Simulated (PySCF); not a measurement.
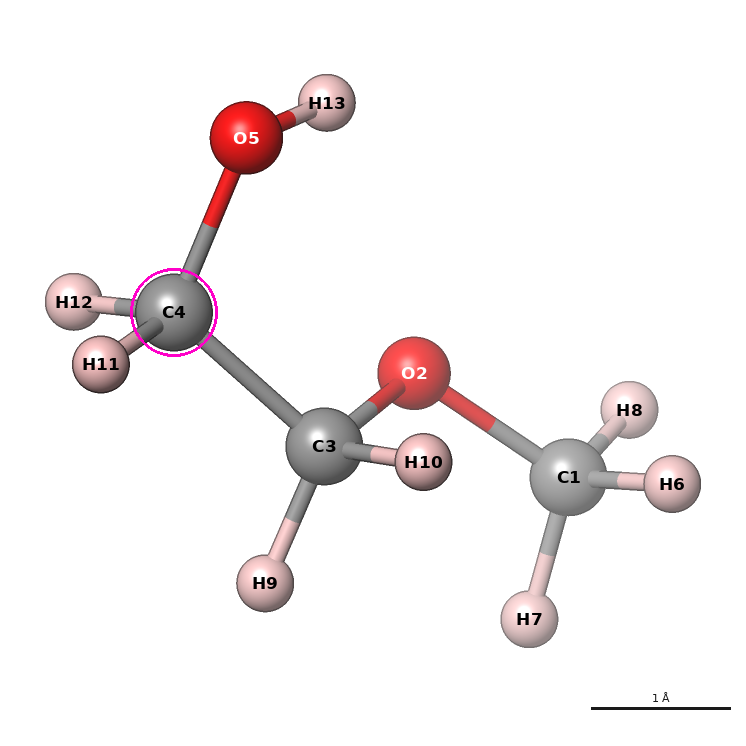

Orthographic view. Atoms fade into the background with distance from the viewer. The computed structure is the end point of a PBE0-D3(BJ)/def2-TZVP optimisation. No frequency run is at hand to confirm it as a minimum.

Q: Which atoms are bonded to the circled atom?

A: The circled atom is C4; it is bonded to C3, O5, H11, H12.

Q: Of C3 and H10, which is nearer the viewer?

A: H10; the bond to C3 points away from the viewer, so it looks shorter than its 1.10 Å.

Q: Which atom is farthest from the viewer?

A: H8, 2.0 Å behind the mean position.

Q: What is the shortest path along bonds from the circled atom to H7?

A: C4–C3–O2–C1–H7, 4 bonds; through space the two are 4.03 Å apart.

Timing: the PBE0-D3(BJ)/def2-TZVP geometry optimisation behind this (13 atoms in its input) took 2.5 min (wall time) on 2 threads of AMD EPYC, with a peak memory of 1 GiB. The host was shared with other jobs.
